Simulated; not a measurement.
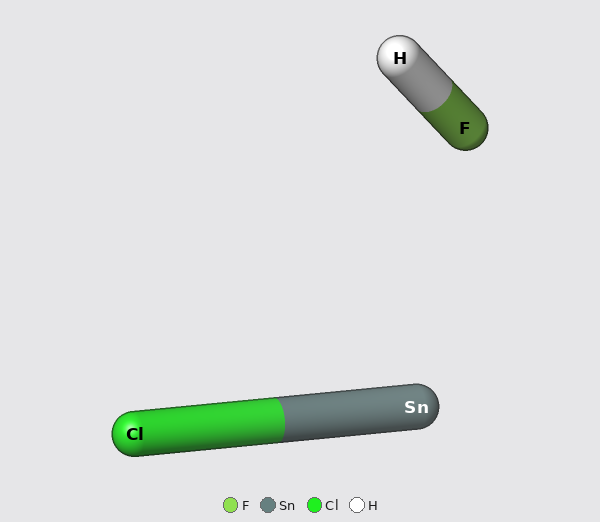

Charge +1, singlet. The computed structure is the end point of a PBE0-D4/def2-TZVP optimisation. No frequency run is at hand to confirm it as a minimum. Properties computed with RKS PBE0-D4/def2-TZVPP, core potentials on Sn.

Computed properties:

The species is ClFHSn(+).
- HOMO energy (Kohn–Sham orbital): −14.38 eV
- LUMO energy (Kohn–Sham orbital): −8.44 eV
- HOMO–LUMO gap: 5.94 eV

The PBE0-D4/def2-TZVPP run behind this (4 atoms in its input) took 1.7 s (wall time) on 2 threads of AMD EPYC 7R43. The host was shared with other jobs. The program was a development build.
